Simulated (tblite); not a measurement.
# Run report: C$_{7}$H$_{16}$Si$_{2}$, geometry relaxation

The run: geometry relaxation of C$_{7}$H$_{16}$Si$_{2}$. Method and program: GFN2-xTB geometry optimisation, gas phase (tblite 0.8.0).

It belongs to a series of runs on one base structure; here: H on C replaced by tBu.

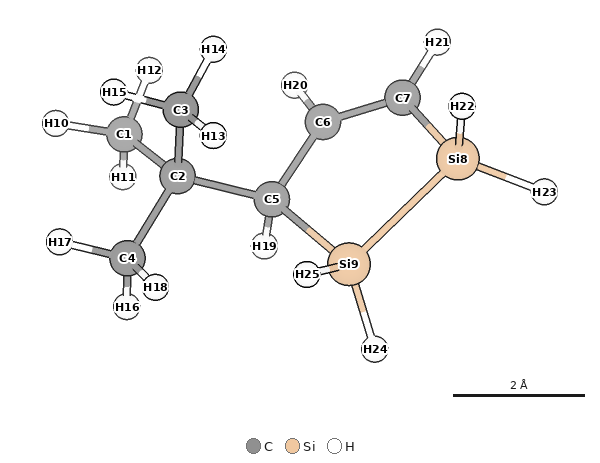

*The structure as given in the input (ball-and-stick view, seen at a tilt; atoms are numbered from 1 in the order of the input).*

Bond lengths as drawn: C–C 1.35 to 1.57 Å, C–H 1.08 to 1.11 Å, C–Si 1.85 to 2.00 Å, H–Si 1.48 to 1.49 Å and Si–Si 2.32 Å.

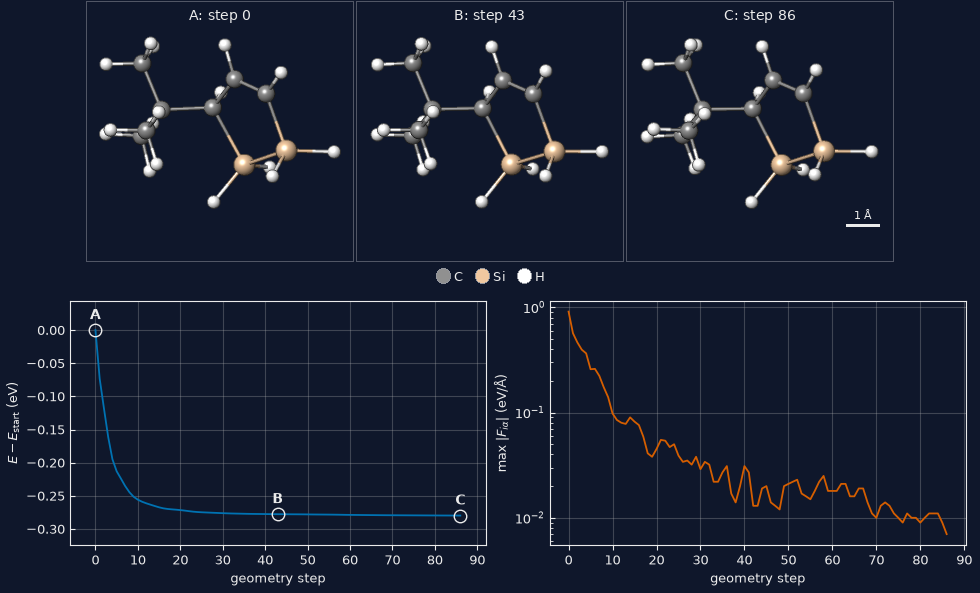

*Frames of the relaxation (ball-and-stick view, seen at a tilt) above the curves, on which the letters mark them (steps are counted from 0).*

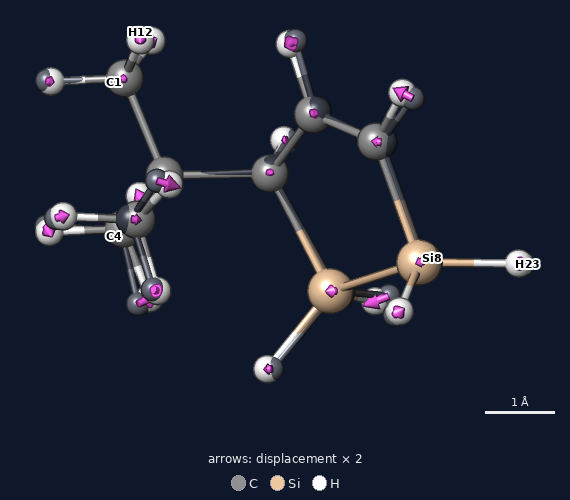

*Start (faint) and end (solid) with the displacements as pink arrows, magnified 2 times (ball-and-stick view, seen at a tilt). The two geometries are laid on each other by the best rigid fit.*

The largest move after the best rigid fit is that of H24, 0.22 Å. Largest moves by element: H 0.22 Å, Si 0.10 Å, C 0.08 Å. Distances before and after: C5–Si9 2.001 → 1.934 Å, C7–Si8 1.847 → 1.882 Å, C2–C3 1.558 → 1.529 Å, C2–C5 1.575 → 1.548 Å. Among the angles that change: H24–Si9–H25 112.7° → 104.7°, H22–Si8–H23 113.2° → 106.5°, Si9–Si8–H22 113.0° → 119.2°. After 86 geometry steps the energy has fallen by 0.280 eV. The largest force component goes from 0.91 to 0.007 eV/Å. (Atoms are counted from 1 in the order of the input.)

The input that produced these results follows, with the program's output.

## Input
```
{"job": {"kind": "relax", "xc": "GFN2-xTB", "basis": "xTB"}, "charge": 0, "multiplicity": 1}
C     -2.106300     1.085900     0.114700
C     -1.133600    -0.066400    -0.179700
C     -1.099000    -0.989200     1.074700
C     -1.715800    -0.852900    -1.371000
C      0.293000     0.513400    -0.510200
C      0.889200     1.395800     0.585400
C      2.091700     1.174700     1.154500
Si     3.148100    -0.244300     0.623700
Si     1.679800    -0.808900    -1.086400
H     -3.141900     0.714600     0.250600
H     -2.131700     1.805200    -0.713600
H     -1.862200     1.626700     1.033700
H     -0.488400    -1.869400     0.928400
H     -0.731600    -0.459300     1.953500
H     -2.120400    -1.334700     1.310600
H     -1.711100    -0.255000    -2.264400
H     -2.753000    -1.149400    -1.165700
H     -1.165300    -1.789800    -1.560900
H      0.188800     1.157900    -1.399700
H      0.327700     2.269000     0.909400
H      2.490600     1.823400     1.934000
H      3.228200    -1.279800     1.686000
H      4.479000     0.214900     0.151500
H      2.164700    -0.458700    -2.448300
H      1.168600    -2.199700    -1.001600
```

The first line tells a small driver script what to run in tblite; the rest is the geometry in Å.

Launch command:
```bash
OMP_NUM_THREADS=1 python <driver script> task.json out
```

## The program's output
```
step      E/eV     max force
  0    -722.57723    1.139
  1    -722.65066    0.622
  2    -722.69520    0.500
  3    -722.73840    0.461
  4    -722.77196    0.458
  5    -722.79016    0.327
  6    -722.80112    0.312
  7    -722.81235    0.257
  8    -722.82169    0.253
  9    -722.82856    0.165
 10    -722.83300    0.114
 11    -722.83610    0.120
 12    -722.83849    0.125
 13    -722.84056    0.111
 14    -722.84257    0.133
 15    -722.84449    0.129
 16    -722.84600    0.091
 17    -722.84695    0.067
 18    -722.84755    0.048
 19    -722.84806    0.060
 20    -722.84867    0.068
 21    -722.84941    0.083
 22    -722.85025    0.075
 23    -722.85102    0.070
 24    -722.85157    0.060
 25    -722.85194    0.042
 26    -722.85224    0.036
 27    -722.85251    0.037
 28    -722.85278    0.038
 29    -722.85305    0.042
 30    -722.85331    0.033
 31    -722.85356    0.042
 32    -722.85377    0.038
 33    -722.85392    0.029
 34    -722.85406    0.026
 35    -722.85420    0.031
 36    -722.85434    0.033
 37    -722.85444    0.020
 38    -722.85451    0.016
 39    -722.85458    0.021
 40    -722.85466    0.031
 41    -722.85474    0.028
 42    -722.85480    0.016
 43    -722.85485    0.015
 44    -722.85490    0.020
 45    -722.85495    0.023
 46    -722.85499    0.018
 47    -722.85502    0.013
 48    -722.85506    0.015
 49    -722.85510    0.021
 50    -722.85517    0.024
 51    -722.85525    0.026
 52    -722.85532    0.023
 53    -722.85537    0.021
 54    -722.85542    0.020
 55    -722.85547    0.024
 56    -722.85554    0.023
 57    -722.85563    0.026
 58    -722.85573    0.028
 59    -722.85584    0.022
 60    -722.85592    0.022
 61    -722.85599    0.019
 62    -722.85605    0.021
 63    -722.85611    0.021
 64    -722.85617    0.018
 65    -722.85623    0.017
 66    -722.85628    0.021
 67    -722.85634    0.019
 68    -722.85639    0.014
 69    -722.85643    0.012
 70    -722.85646    0.012
 71    -722.85649    0.013
 72    -722.85652    0.014
 73    -722.85656    0.013
 74    -722.85659    0.012
 75    -722.85662    0.011
 76    -722.85665    0.010
 77    -722.85668    0.012
 78    -722.85671    0.011
 79    -722.85674    0.012
 80    -722.85677    0.011
 81    -722.85680    0.012
 82    -722.85683    0.012
 83    -722.85685    0.012
 84    -722.85688    0.013
 85    -722.85690    0.010
 86    -722.85692    0.008
```

## Trajectory as extended XYZ (Å, eV, eV/Å), 4 of the 87 frames kept, from step=0 to step=86
```
25
Properties=species:S:1:pos:R:3:forces:R:3 step=0 energy=-722.57723
C    -2.1063    1.0859    0.1147   -0.5660   0.2070   0.0550
C    -1.1336   -0.0664   -0.1797    0.2420  -0.0700   0.4830
C    -1.0990   -0.9892    1.0747   -0.4740   0.3380  -0.2420
C    -1.7158   -0.8529   -1.3710    0.1810  -0.6240   0.4820
C     0.2930    0.5134   -0.5102    0.3970  -0.4250  -0.1080
C     0.8892    1.3958    0.5854    0.6850  -0.5580   0.1850
C     2.0917    1.1747    1.1545   -0.9060   0.5620  -0.0200
Si    3.1481   -0.2443    0.6237    0.1730  -0.9100  -0.6630
Si    1.6798   -0.8089   -1.0864   -0.3180   0.3870   0.6590
H    -3.1419    0.7146    0.2506    0.5590   0.0500  -0.1250
H    -2.1317    1.8052   -0.7136    0.0780  -0.1810   0.1940
H    -1.8622    1.6267    1.0337    0.1230  -0.1410  -0.2050
H    -0.4884   -1.8694    0.9284    0.1840  -0.0400  -0.1680
H    -0.7316   -0.4593    1.9535    0.0660   0.0670  -0.1690
H    -2.1204   -1.3347    1.3106    0.3730   0.1800  -0.1790
H    -1.7111   -0.2550   -2.2644    0.0640   0.2050  -0.3210
H    -2.7530   -1.1494   -1.1657    0.2600   0.1820   0.0370
H    -1.1653   -1.7898   -1.5609   -0.0730   0.5130   0.0740
H     0.1888    1.1579   -1.3997   -0.2670   0.0300   0.2540
H     0.3277    2.2690    0.9094   -0.1460  -0.1870  -0.1760
H     2.4906    1.8234    1.9340   -0.4210   0.1250  -0.2020
H     3.2282   -1.2798    1.6860    0.2120   0.3040  -0.1350
H     4.4790    0.2149    0.1515   -0.1890  -0.1230   0.3160
H     2.1647   -0.4587   -2.4483   -0.3170  -0.2000   0.2320
H     1.1686   -2.1997   -1.0016    0.0790   0.3080  -0.2570
25
Properties=species:S:1:pos:R:3:forces:R:3 step=29 energy=-722.85305
C    -2.0843    1.1047    0.1186   -0.0090  -0.0070   0.0050
C    -1.1172   -0.0527   -0.1704    0.0080   0.0080  -0.0100
C    -1.0429   -0.9571    1.0599   -0.0060   0.0130  -0.0130
C    -1.6759   -0.8352   -1.3614   -0.0070  -0.0050   0.0000
C     0.2897    0.4858   -0.5251    0.0150   0.0270   0.0000
C     0.8580    1.3414    0.5732   -0.0100  -0.0160   0.0380
C     2.0280    1.1428    1.1731    0.0090   0.0070  -0.0080
Si    3.1098   -0.2929    0.6147   -0.0130   0.0210   0.0190
Si    1.6079   -0.8314   -1.0417    0.0080   0.0070  -0.0110
H    -3.0968    0.7237    0.2376   -0.0060  -0.0110  -0.0060
H    -2.0870    1.8203   -0.7023    0.0060  -0.0030   0.0180
H    -1.8205    1.6249    1.0357   -0.0060   0.0040  -0.0040
H    -0.4031   -1.8159    0.8707   -0.0010   0.0130   0.0140
H    -0.6404   -0.4075    1.9088    0.0150  -0.0200  -0.0030
H    -2.0344   -1.3204    1.3248    0.0030   0.0050  -0.0050
H    -1.6782   -0.2159   -2.2560   -0.0040   0.0010   0.0020
H    -2.6988   -1.1498   -1.1637   -0.0060  -0.0020   0.0170
H    -1.0838   -1.7228   -1.5633    0.0000   0.0080  -0.0090
H     0.1405    1.1593   -1.3800    0.0000   0.0020  -0.0270
H     0.2441    2.1874    0.8652    0.0040   0.0020  -0.0120
H     2.3415    1.8277    1.9509   -0.0130  -0.0150  -0.0160
H     3.3164   -1.2317    1.7265    0.0170  -0.0090  -0.0170
H     4.4372    0.1927    0.2133   -0.0110  -0.0140   0.0130
H     1.9734   -0.5416   -2.4370    0.0070  -0.0190   0.0040
H     1.1057   -2.2115   -1.0629    0.0010   0.0030   0.0110
25
Properties=species:S:1:pos:R:3:forces:R:3 step=57 energy=-722.85563
C    -2.0827    1.1041    0.1238   -0.0010   0.0010  -0.0030
C    -1.1128   -0.0484   -0.1779    0.0040   0.0080   0.0050
C    -1.0286   -0.9531    1.0518   -0.0040  -0.0020  -0.0100
C    -1.6832   -0.8294   -1.3646    0.0000   0.0060   0.0130
C     0.2929    0.4906   -0.5392    0.0020  -0.0030   0.0040
C     0.8546    1.3460    0.5629   -0.0010   0.0020  -0.0100
C     2.0161    1.1401    1.1764   -0.0020   0.0090  -0.0040
Si    3.1040   -0.2914    0.6224    0.0060   0.0050   0.0160
Si    1.6104   -0.8372   -1.0375   -0.0180   0.0150   0.0120
H    -3.0969    0.7202    0.2179    0.0010  -0.0050   0.0020
H    -2.0742    1.8387   -0.6795    0.0080   0.0030   0.0020
H    -1.8331    1.6037    1.0564    0.0020  -0.0040  -0.0070
H    -0.4064   -1.8221    0.8529   -0.0020   0.0010   0.0060
H    -0.6001   -0.4113    1.8933   -0.0040  -0.0140  -0.0150
H    -2.0208   -1.3002    1.3341    0.0010   0.0010   0.0070
H    -1.7399   -0.1939   -2.2465    0.0020  -0.0070   0.0110
H    -2.6865   -1.1832   -1.1345   -0.0020  -0.0040  -0.0030
H    -1.0673   -1.6911   -1.6041   -0.0040   0.0090  -0.0080
H     0.1451    1.1577   -1.4002    0.0040  -0.0070   0.0110
H     0.2427    2.1970    0.8448    0.0020  -0.0050  -0.0050
H     2.3246    1.8221    1.9577   -0.0070   0.0050   0.0040
H     3.3180   -1.2460    1.7185   -0.0020  -0.0030   0.0080
H     4.4321    0.2084    0.2445    0.0040  -0.0080  -0.0130
H     1.9805   -0.5826   -2.4361    0.0070   0.0010  -0.0220
H     1.1006   -2.2147   -1.0282    0.0030  -0.0050  -0.0010
25
Properties=species:S:1:pos:R:3:forces:R:3 step=86 energy=-722.85692
C    -2.0744    1.1033    0.1380    0.0020  -0.0040   0.0020
C    -1.1112   -0.0509   -0.1787   -0.0050  -0.0040  -0.0030
C    -1.0255   -0.9682    1.0415    0.0010   0.0030  -0.0030
C    -1.6921   -0.8200   -1.3676   -0.0020  -0.0020  -0.0060
C     0.2941    0.4850   -0.5459   -0.0060  -0.0020   0.0050
C     0.8538    1.3562    0.5441    0.0030   0.0050  -0.0020
C     2.0131    1.1585    1.1646    0.0030   0.0040  -0.0010
Si    3.0964   -0.2887    0.6423    0.0000   0.0010  -0.0010
Si    1.6137   -0.8457   -1.0249    0.0030  -0.0020  -0.0020
H    -3.0934    0.7262    0.2054    0.0030   0.0040   0.0030
H    -2.0451    1.8599   -0.6443    0.0000  -0.0070   0.0030
H    -1.8335    1.5744    1.0875    0.0000  -0.0020   0.0010
H    -0.4391   -1.8564    0.8203   -0.0010   0.0030   0.0030
H    -0.5572   -0.4480    1.8749    0.0010  -0.0030   0.0000
H    -2.0212   -1.2838    1.3483    0.0060   0.0020  -0.0010
H    -1.8047   -0.1627   -2.2274    0.0030   0.0030  -0.0010
H    -2.6718   -1.2217   -1.1151   -0.0010   0.0060   0.0010
H    -1.0506   -1.6477   -1.6549   -0.0010  -0.0020  -0.0020
H     0.1455    1.1406   -1.4153    0.0000  -0.0030   0.0040
H     0.2425    2.2120    0.8109   -0.0030   0.0040  -0.0050
H     2.3187    1.8529    1.9363   -0.0020   0.0020   0.0030
H     3.2991   -1.2197    1.7611   -0.0030  -0.0020  -0.0040
H     4.4294    0.1872    0.2497    0.0000   0.0000   0.0050
H     2.0003   -0.5958   -2.4217   -0.0010  -0.0020   0.0010
H     1.1023   -2.2228   -1.0198    0.0000  -0.0020  -0.0010
```

## Summary

| quantity | value |
| --- | --- |
| outcome | converged |
| total energy | −722.8569 eV |
| hardware | 1 CPU thread, shared host |
| wall time | 0.81 s |
| peak memory | 0.18 GiB |

Hardware: one thread of Arm Neoverse V2. The machine was shared with other jobs.
